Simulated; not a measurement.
**From PBEsol to G0W0: SnC (honeycomb monolayer)**

How far does one-shot GW move the PBEsol gap of SnC (honeycomb monolayer)?

Method: PBEsol, then G0W0 on it, plane waves, PAW.

### Step 1. The structure

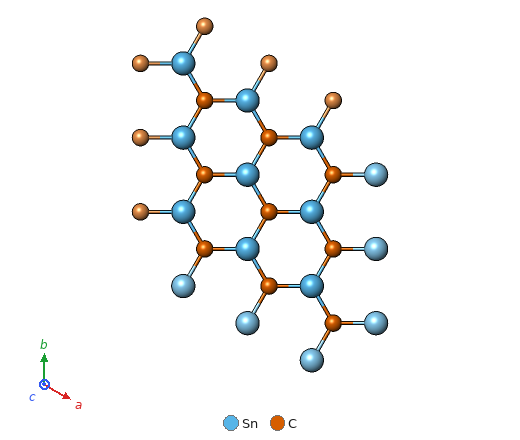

The cell as given, from above (tin blue, carbon orange). 3×3×1 cells are drawn. Some periodic images of atoms are drawn too.

The cell holds 2 atoms: 1 Sn and 1 C. Its edges and angles: a = 3.556 Å, b = 3.556 Å, c = 23.200 Å, α = 90.0°, β = 90.0°, γ = 120.0°. Vacuum lies along c.

The structure was relaxed with PBEsol-D3(BJ). The runs that relaxed it are not among those shown. The Coulomb interaction is cut off across the vacuum.

The logs state that the PAW files were generated under PBE.

### Step 2. Bands along the symmetry lines

Levels along a band path and on the mesh show where this functional puts the band edges.

This step: DFT, PBEsol, plane waves, PAW; PAW set soft_1.

The input, input.yaml:

```yaml
crystal:
  lattice:
    - [3.5557480659, 0.0, 0.0]
    - [-1.7778740329, 3.0793681545, 0.0]
    - [0.0, 0.0, 23.2]
  atoms:
    - { symbol: Sn, position: [0.3333333333, 0.6666666667, 0.5] }
    - { symbol: C, position: [0.6666666667, 0.3333333333, 0.5] }
  periodic: [true, true, false]
kpoints:
  mp_grid: { grid: [6, 6, 1] }
  band_path:
    path:
      - [0, 0, 0]
      - [0.5, 0, 0]
      - [0.3333333333333, 0.3333333333333, 0]
      - [0, 0, 0]
    npoints: 10
hamiltonian:
  xc: pbesol
  pseudopotentials: { kind: paw, paw: { folder: soft_1 }, xc_functional: pbe }
scf:
  occupations: { method: fermi_dirac, width: 0.02 }
  n_extra_bands: 4
output:
  eigenvalues: true
  write_density: true
  write_potential: true
  elf: true
  volumetric_format: npy
```

Command:

```sh
$ dft run input.yaml --threads 8 --pin off --max-ram 17510MiB --backend cpu --events-out ev --progress --plain --runs-dir out
```

Numbers of over 12 decimals in the logs are rounded to 6 here.

The program printed:

```text
scf.n_extra_bands = 4 over 9 filled bands (N_el = 18.0): the run solves 13 bands
Engine: dft, x86_64-unknown-linux-gnu
Pseudopotentials: kind: paw
Pseudopotential: Sn, paw, valence charge 14, recommended cutoff 420 eV (normal), soft_1/Sn.paw
Pseudopotential: C, paw, valence charge 4, recommended cutoff 420 eV (normal), soft_1/C.paw
Functional definition: PBEsol
  exchange = pbesol_x
  correlation = pbesol_c
Crystal: 2 atoms, lattice volume = 254.027 Å³
Basis set: ecut = 420 eV, 4907 PW (Γ)
Bands: 13, of which v1, the nominal top of the filled ones, is band 9 counted from 1 (8 counted from 0)
Symmetry: 12 space group operations
Space group: P-6m2 (ITA 187), of the structure as read, at distance tolerance 6.3e-5 Å
k-points: 7 of 36 (time reversal used)
Non-local potential: Sn, projectors of the file, l = 0: 2, l = 1: 2, l = 2: 2, l = 3: 1
Non-local potential: C, projectors of the file, l = 0: 2, l = 1: 2, l = 2: 1
PAW form: soft (Blöchl's): semilocal exchange-correlation on the pseudo side does not see the compensation charge
PAW frozen core: Sn, regenerated for the run's functional, and the local potential with it (the file was generated under x = pbe(κ = 0.804, μ = 0.219515), c = pbe(β = 0.066725))
PAW frozen core: C, regenerated for the run's functional, and the local potential with it (the file was generated under x = pbe(κ = 0.804, μ = 0.219515), c = pbe(β = 0.066725))
PAW one-centre angular grid: Sn, 590 points (default); XC on 64 Gauss nodes
PAW one-centre angular grid: C, 110 points (default); XC on 64 Gauss nodes
Initial density: superposition of atomic densities (neutral atoms: chi_scale 0, normalization atom)
Initial wavefunctions: pseudopotential atomic-orbital guess
Functional: x = pbesol(κ = 0.804, μ = 0.123457), c = pbesol(β = 0.046)
SCF iter   1: F=—  HF=-6196.218513 eV  |F-HF|=—  |Δ(HF+E_count)|=         —  Δρ=4.52e-2  dr2=9.25e0  ethr=3.10e-3  ⟨swp⟩=11.9  Hψ=878  notcnv=0
preconditioner: auto → none  [insulator: Δε(μ)=2.291 eV  Ē_g=18.774 eV  σ=0.020 eV  W_gap=1.00  n_scr=12 (ndim 8)  ℏωp=9.9 eV  f_vac=0.771  D(μ)=0.00/eV (n_scr^D=0)  ε∞_Penn≈1.3]
SCF iter   2: F=—  HF=-6194.739249 eV  |F-HF|=—  |Δ(HF+E_count)|=    1.48e0  Δρ=3.39e-2  dr2=3.74e0  ethr=3.10e-3  ⟨swp⟩=5.1  Hψ=347  notcnv=0
SCF iter   3: F=—  HF=-6193.800939 eV  |F-HF|=—  |Δ(HF+E_count)|=   9.38e-1  Δρ=6.50e-3  dr2=7.24e-2  ethr=3.10e-3  ⟨swp⟩=4.1  Hψ=271  notcnv=0
SCF iter   4: F=—  HF=-6193.793601 eV  |F-HF|=—  |Δ(HF+E_count)|=   7.34e-3  Δρ=2.38e-3  dr2=1.33e-2  ethr=4.02e-4  ⟨swp⟩=4.1  Hψ=209  notcnv=0
SCF iter   5: F=—  HF=-6193.789141 eV  |F-HF|=—  |Δ(HF+E_count)|=   4.46e-3  Δρ=7.93e-4  dr2=1.53e-3  ethr=7.39e-5  ⟨swp⟩=3.6  Hψ=200  notcnv=0
SCF iter   6: F=—  HF=-6193.788812 eV  |F-HF|=—  |Δ(HF+E_count)|=   3.29e-4  Δρ=1.17e-4  dr2=2.44e-5  ethr=8.49e-6  ⟨swp⟩=3.1  Hψ=202  notcnv=0
SCF iter   7: F=—  HF=-6193.788804 eV  |F-HF|=—  |Δ(HF+E_count)|=   8.08e-6  Δρ=5.01e-5  dr2=5.31e-6  ethr=1.36e-7  ⟨swp⟩=3.4  Hψ=221  notcnv=0
SCF iter   8: F=—  HF=-6193.788802 eV  |F-HF|=—  |Δ(HF+E_count)|=   2.03e-6  Δρ=1.57e-5  dr2=5.30e-7  ethr=2.95e-8  ⟨swp⟩=2.9  Hψ=180  notcnv=0
SCF iter   9: F=-6193.788802 eV  HF=-6193.788802 eV  |F-HF|=1.88e-8  |Δ(HF+E_count)|=   2.07e-7  Δρ=4.05e-6  dr2=3.09e-8  ethr=5.56e-10  ⟨swp⟩=6.7  Hψ=494  notcnv=0
SCF 1 converged in 9 iterations: F = -6193.788802 eV  dr2 = 3.09e-8
  greatest PAW one-centre occupation: 0.992 electrons in one spin orbital (limit 2), on the Sn atom at site 0 (counted from 0), in its partial waves of l = 2
NSCF: frozen V_eff on 31 k-points
WARN: The output density's exchange-correlation potential varies sharply where the density is thin. Do not read a vacuum level from v_tot or v_xc, or from such a field of the output density. On a cell that repeats whose density bears no net charge and no dipole along the vacuum's axis use v_es (v_loc + v_h of the components); under efield.dipole_correction with no amplitude use v_es + v_field, which holds any externa [...]
SCF converged after 9 iterations
Free energy (F): -6193.788802 eV
Harris-Foulkes:  -6193.788802 eV  (|F-HF|=1.88e-8)
Internal energy: -6193.788802 eV  (E = F + TS)
E sigma→0 (E₀):  -6193.788802 eV
Fermi energy:    -4.027098 eV
--- Per-component energies (eV) ---
  E_band       = -333.490880
  E_kinetic    = 252.455586
  E_local      = -15032.639655  (includes V_loc(G=0)·N_el)
  E_nonlocal   = 170.999726
  E_hartree    = 7372.354830
  E_xc         = -169.468048
  E_vxc        = -135.722521  (∫ρ·V_xc dr)
  E_paw        = -4393.308117  (= ΣΔE_a)
  E_vpaw       = -333.293403  (= ΣTr[D̂ρ^β])
  E_aug_tail   = 0.000322  (compensation charges beyond the density's cutoff)
  E_ewald      = 5605.510614
  E_core_change = 0.305940  (= ΣΔE_core)
  E_smearing   = -0.000000  (= −TS)
  E_closure    = -0.000000  (closes the sum)
  Σ components = -6193.788802   (vs F -6193.788802, Δ=0.00e0)
--- Band table (eV; the first three rows and the last of 7) ---
  k-point 0: bands = [... 5 lower, -17.0771, -7.6958, -5.2198, -5.2198, -3.4537, -0.5281 (-0.5325°), -0.5072, 0.6082]
  k-point 1: bands = [... 5 lower, -16.7155, -7.3638, -7.2827, -5.8387, -2.2308, -0.3495 (-0.3505°), -0.0228, 0.8018]
  k-point 2: bands = [... 5 lower, -15.6725, -10.2559, -6.8076, -6.1621, -1.6973, -1.1998, 0.6754, 1.6387]
  k-point 6: bands = [... 5 lower, -14.1019, -11.8351, -9.3818, -4.6144, -2.5402, 0.7164, 1.7690, 2.7285]
  ° read free of the cell's end (the report's vacuum.weakly_bound_levels)
```

The job ended after 1.1 s (8 threads of AMD EPYC 7B13 (Zen 3), shared host; peak memory 0.54 GiB; 6.6 s of CPU time).

This step gave:

```
filled bands                    : 9
gap                             : 1.161 eV
valence top at                  : K
conduction bottom at            : Γ
least direct gap                : 1.766 eV
cell height                     : 23.2 Å
thickness between outer atoms   : 0 Å
ionisation potential (top face) : 4.614 eV
electron affinity (top face)    : 3.454 eV
```

Over mesh and path the gap is 1.161 eV, from k = (0.333, 0.333, 0.000) to k = Γ. The least direct gap found is 1.766 eV, at k = Γ. The program's warnings for this run: xc potential rough in thin density.

Electronic bands along the path, in eV, zero at the top of the highest nominally filled band:

| point | band 6 | band 7 | band 8 | band 9 | band 10 | band 11 | band 12 | band 13 |
| --- | --- | --- | --- | --- | --- | --- | --- | --- |
| Γ | -12.46 | -3.08 | -0.61 | -0.61 | 1.16 | 4.09 | 4.11 | 5.22 |
| M | -10.04 | -7.35 | -2.60 | -0.57 | 2.24 | 2.84 | 6.52 | 7.45 |
| K | -9.49 | -7.22 | -4.77 | 0.00 | 2.07 | 5.33 | 6.38 | 7.34 |
| Γ | -12.46 | -3.08 | -0.61 | -0.61 | 1.16 | 4.09 | 4.11 | 5.22 |

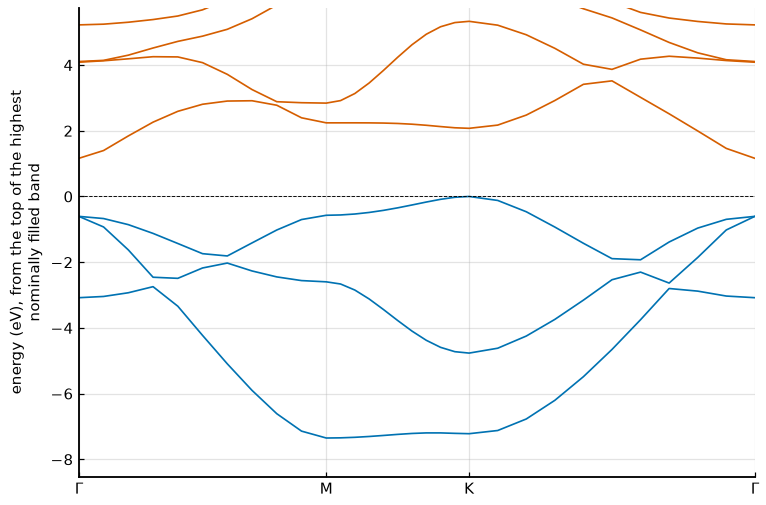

Electronic bands along the path; lines of filled and empty bands in two colours.

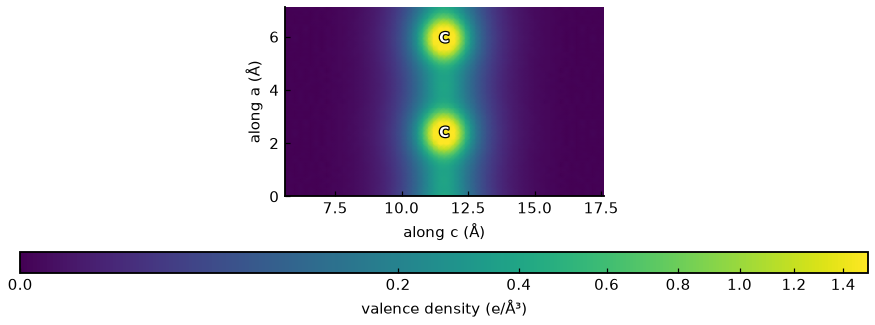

Valence density in the ca plane at fractional y = 0.333, with atoms of C within 0.2 Å of it. It is the smooth field of the valence electrons, not physical close to the nuclei. The colour scale is stretched toward low values. The far vacuum is left out of the map.

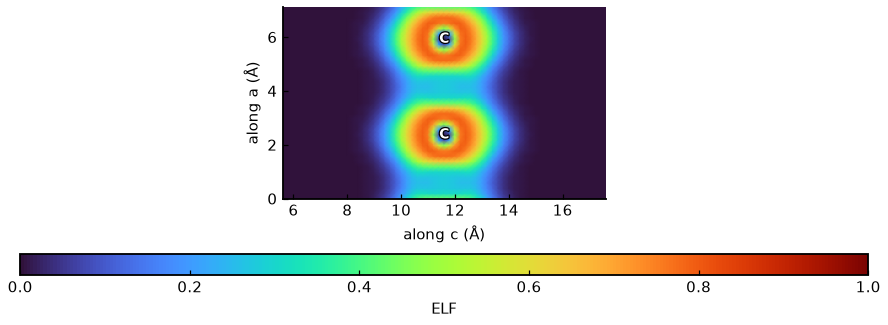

ELF in the ca plane at fractional y = 0.333, with atoms of C within 0.2 Å of it. It is the smooth field of the valence electrons, not physical close to the nuclei. The far vacuum is left out of the map.

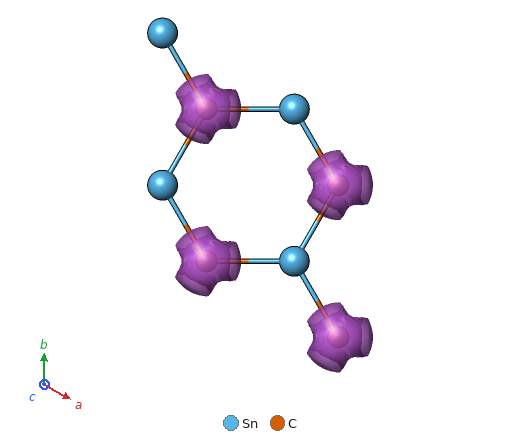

Surface of ELF = 0.76. 2×2×1 cells are drawn.

### Step 3. One-shot GW

G0W0 replaces the xc potential by a self-energy built once from the orbitals of the start. Levels are corrected in the window of bands that the input names, at points of the mesh.

This step: G0W0 on PBEsol, plane waves, PAW; PAW set soft_1.

input.yaml, the sections that differ from step 2:

```yaml
kpoints:
  mp_grid: { grid: [6, 6, 1] }
scf:
  occupations: { method: fixed }
  convergence: { dr2_threshold: 1.0e-10 }
gw:
  n_empty_bands: 374
  ecut_chi: 75.0
  qp_bands: [v2, c2]
  qp_kpoints: band_edges
  screening: { model: contour_deformation }
# crystal, hamiltonian: as in step 2
# output: removed
```

The program printed:

```text
[...]
Crystal: 2 atoms, lattice volume = 254.027 Å³
Basis set: ecut = 420 eV, 4907 PW (Γ)
Bands: 13, of which v1, the nominal top of the filled ones, is band 9 counted from 1 (8 counted from 0)
Symmetry: 12 space group operations
[...]
k-points: 7 of 36 (time reversal used)
[...]
SCF iter   1: F=—  HF=-6196.218537 eV  |F-HF|=—  |Δ(HF+E_count)|=         —  Δρ=4.52e-2  dr2=9.25e0  ethr=3.10e-3  ⟨swp⟩=7.6  Hψ=606  notcnv=0  defer=13
[...]
SCF iter  11: F=-6193.788802 eV  HF=-6193.788802 eV  |F-HF|=2.27e-11  |Δ(HF+E_count)|=  1.24e-10  Δρ=6.38e-8  dr2=1.69e-11  ethr=1.00e-12  ⟨swp⟩=12.0  Hψ=587  notcnv=0
SCF 1 converged in 11 iterations: F = -6193.788802 eV  dr2 = 1.69e-11
[...]
NSCF: frozen V_eff on 7 k-points
G₀W₀ screening: q 1/7
[... further progress lines ...]
SCF converged after 11 iterations
Free energy (F): -6193.788802 eV
[...]
Internal energy: -6193.788802 eV  (E = F + TS)
E sigma→0 (E₀):  -6193.788802 eV
Fermi energy:    -4.614515 eV
[...]
--- Band table (eV; the first three rows and the last of 7) ---
  k-point 0: bands = [... 5 lower, -17.0773, -7.6959, -5.2200, -5.2200, -3.4538, -0.5282 (-0.5325°), -0.5073, 0.6081]
  k-point 1: bands = [... 5 lower, -16.7157, -7.3639, -7.2828, -5.8388, -2.2310, -0.3496 (-0.3506°), -0.0229, 0.8018]
  k-point 2: bands = [... 5 lower, -15.6727, -10.2561, -6.8077, -6.1623, -1.6974, -1.2000, 0.6753, 1.6386]
  k-point 6: bands = [... 5 lower, -14.1020, -11.8353, -9.3819, -4.6145, -2.5403, 0.7163, 1.7689, 2.7284]
  ° read free of the cell's end (the report's vacuum.weakly_bound_levels)
--- G₀W₀: contour deformation, 7 samples at zero and on the imaginary axis and 3 off it, 36 q-points, 374 empty bands' worth ---
  eigenvalues of the whole cell's RPA ε∞ on this k-mesh (on a slab, of 1 + 4πα/V) = 1.1182, 3.1742, 3.1742; static W/v taken at q = 0 is 0.543358
  gw.qp_kpoints: band_edges: 6 of 7 stored k-points solved, in 1 pass; an edge of the gap read off the rows below is read off those points alone
    valence top: of the k-points left out ik 5 came nearest to being solved in a further pass, in band 9 (counted from 1, as in the quasiparticle table): it holds the edge there only if its correction is more favourable than any solved in that band by at least 0.633 eV; those differ by 0.184 eV
    conduction bottom: of the k-points left out ik 5 came nearest to being solved in a further pass, in band 10 (counted from 1, as in the quasiparticle table): it holds the edge there only if its correction is more favourable than any solved in that band by at least 1.159 eV; those differ by 0.271 eV
    ik  band        ε_KS         Σx   Σc(E_QP)       V_xc       Z   E_QP_lin       E_QP  E_QP is
     0     8     -5.2200   -18.9266     1.7470   -16.8034  0.7102    -5.6022    -5.5961  root
     0     9     -5.2200   -18.9266     1.7470   -16.8034  0.7102    -5.6022    -5.5961  root
     0    10     -3.4538    -9.8520    -3.3292   -13.8984  0.7291    -2.7116    -2.7366  root
     0    11     -0.5282    -1.8642    -1.8398    -3.8578  0.8285    -0.3737    -0.3744  root
     1     8     -7.2828   -14.5630     2.7740   -11.2431  0.6278    -7.8560    -7.8287  root
     1     9     -5.8388   -18.5714     1.9339   -16.2260  0.7044    -6.2579    -6.2503  root
     1    10     -2.2310    -8.6132    -3.3964   -12.6702  0.7224    -1.5481    -1.5704  root
     1    11     -0.3496    -3.7368    -2.8529    -6.9657  0.7340     0.0292     0.0262  root
     2     8     -6.8077   -18.1971     2.2882   -15.4577  0.6916    -7.2697    -7.2589  root
     2     9     -6.1623   -14.5300     2.1037   -11.8744  0.6703    -6.7351    -6.7141  root
     2    10     -1.6974    -8.8904    -3.8537   -13.4831  0.7222    -0.9278    -0.9584  root
     2    11     -1.2000    -7.0730    -3.6878   -11.3278  0.6962    -0.6121    -0.6330  root
     3     8     -7.2129   -18.0591     2.4405   -15.1566  0.6853    -7.6864    -7.6751  root
     3     9     -5.1872   -14.9998     1.6780   -12.8403  0.6877    -5.6802    -5.6687  root
     3    10     -2.3738    -6.8745    -3.2011   -10.5522  0.7288    -1.8863    -1.8971  root
     3    11     -1.7730    -9.3230    -3.8862   -13.9720  0.7258    -0.9783    -1.0102  root
     4     8     -7.1490   -17.8283     2.3068   -15.0561  0.6855    -7.6264    -7.6145  root
     4     9     -6.5071   -14.5148     2.3046   -11.6502  0.6581    -7.0896    -7.0671  root
     4    10     -1.0956    -7.5029    -3.7214   -11.8619  0.7125    -0.4309    -0.4581  root
     4    11     -0.7459    -6.7165    -3.8448   -11.1304  0.6835    -0.1550    -0.1767  root
     6     8     -9.3819   -17.1110     3.2295   -13.4151  0.6287    -9.8690    -9.8483  root
     6     9     -4.6145   -15.4657     1.4576   -13.6021  0.6900    -5.0277    -5.0204  root
     6    10     -2.5403    -6.9125    -3.2554   -10.6356  0.7306    -2.0624    -2.0727  root
     6    11      0.7163    -8.6829    -5.0127   -14.4767  0.6514     1.5493     1.4975  root
```

Wall time 51 s (8 threads); peak memory 4.6 GiB.

Numbers from this step:

```
bands summed                                    : 383
plane waves in the screening matrix             : 399
q-points in the mesh                            : 36
G0W0 gap over the corrected points              : 2.284 eV
k of the valence top                            : 0.3333, 0.3333, 0
k of the conduction bottom                      : 0, 0, 0
starting gap on the mesh                        : 1.161 eV
Z at the valence top                            : 0.6900
Z at the conduction bottom                      : 0.7291
least direct G0W0 gap over the corrected points : 2.860 eV
```

Over 6 of 7 irreducible mesh points the G0W0 gap is 2.284 eV, from k = (0.333, 0.333, 0.000) to k = Γ. The PBEsol gap of this run on the mesh is 1.161 eV. The two states that bound the G0W0 gap lie that far apart at the start, so the correction of the gap is 2.284 − 1.161 = +1.123 eV.

Labels follow the order of the start: v1 is the top filled band, c1 the lowest empty one; levels that stay degenerate share a row, the window can cut a multiplet, doubted levels are not marked in this list, bands outside the window were not corrected, and the list may be a part of the corrected levels. The levels before and after the correction (eV, zero at the valence-band top of each column):

|  | conduction bottom | valence top |
| --- | --- | --- |
| Kohn-Sham | 1.16 | 0.00 |
| G0W0 | 2.28 | 0.00 |

|  | level | occupation | energy (eV) |
| --- | --- | --- | --- |
| Kohn-Sham | Γ v2-v1 | 2 | -0.605 |
| Kohn-Sham | Γ c1 | 0 | 1.161 |
| Kohn-Sham | Γ c2 | 0 | 4.086 |
| Kohn-Sham | (0.333 0.333 0) v2 | 2 | -4.767 |
| Kohn-Sham | (0.333 0.333 0) v1 | 2 | 0.000 |
| Kohn-Sham | (0.333 0.333 0) c1 | 0 | 2.074 |
| Kohn-Sham | (0.333 0.333 0) c2 | 0 | 5.331 |
| G0W0 | Γ v2-v1 | 2 | -0.576 |
| G0W0 | Γ c1 | 0 | 2.284 |
| G0W0 | Γ c2 | 0 | 4.646 |
| G0W0 | (0.333 0.333 0) v2 | 2 | -4.828 |
| G0W0 | (0.333 0.333 0) v1 | 2 | 0.000 |
| G0W0 | (0.333 0.333 0) c1 | 0 | 2.948 |
| G0W0 | (0.333 0.333 0) c2 | 0 | 6.518 |

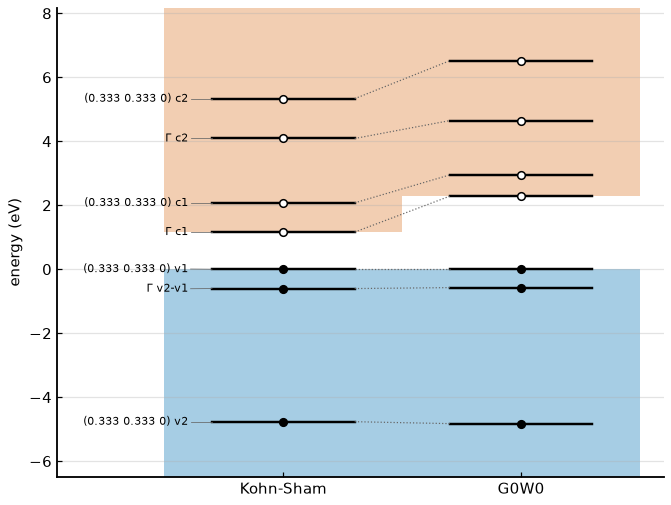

Levels before and after the correction. Shaded: valence and conduction bands. Filled marks are occupied levels, open marks empty ones.

The parts of the quasiparticle energy for the two states that bound the G0W0 gap, in eV on the run's own scale (QP = start + Σx + Σc − Vxc, with Σc at the quasiparticle energy):

| edge | k | band | start | Σx | Σc | Vxc | Z | QP |
| --- | --- | --- | --- | --- | --- | --- | --- | --- |
| valence top | (0.333, 0.333, 0.000) | 9 | −4.614 | −15.466 | 1.458 | −13.602 | 0.690 | −5.020 |
| conduction bottom | Γ | 10 | −3.454 | −9.852 | −3.329 | −13.898 | 0.729 | −2.737 |

(Continued in part 2 of 2.)

[Paths, hosts, dates, memory and timing lines, banners, echoed tables and standing remarks are left out of the program output.]

[Logs are printed without paths, hosts, clocks, repeated set-up lines and the standing remarks that a program may print on its own settings, such as how far it seeks lower states.]

[Runs of the session that timed out or met a known fault of the program may be left out.]

[Cells called generated may have been cut or substituted from an entry of the Crystallography Open Database or the Materials Project.]

[Hosts, paths, dates, database ids (printed as entryN), source tags and the programs' standing remarks are cut or masked in the printed files.]
